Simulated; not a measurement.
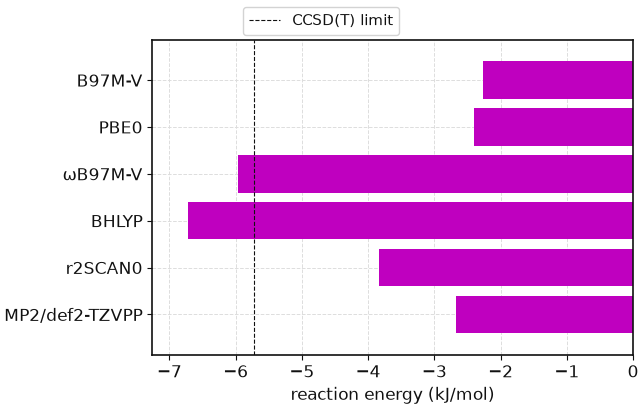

Electronic reaction energy of GaBH₃OCl (O[B](Cl)[GaH2]) + C₂H₈OSi (CCO[SiH3]) → GaBH₄O (O[BH][GaH2]) + C₂H₇ClOSi (CCO[SiH2]Cl) (SMILES in brackets) at several levels (functionals in def2-TZVPP unless a basis is named), isolated molecules at PBE0-D4 triple-zeta geometries, minima by their frequencies, no zero-point or thermal terms. The line is frozen-core CCSD(T) at the basis limit (MP2 extrapolated from triple and quadruple zeta, plus CCSD(T) less MP2 in a smaller set). No dispersion term is added to PBE0, BHLYP and r2SCAN0. The distance of MP2/def2-TZVPP to the limit includes basis error.

### Which level comes closest to the line (CCSD(T) limit), and which misses most?

Closest ωB97M-V (−6.0 kJ/mol), against −5.7 kJ/mol; farthest B97M-V (−2.3 kJ/mol).

### What do zero-point energy and temperature add?

Zero-point change 3.7 kJ/mol; at 298.15 K and 1 bar the CCSD(T) limit plus thermal terms gives an enthalpy of reaction of −2.4 and a free energy of −1.7 kJ/mol (harmonic PBE0-D4 modes, ideal gas).

Note: no scalar relativity up to krypton; outer-core shells are correlated without core-valence functions, which makes the correlated values less sure; one conformer of each flexible molecule.
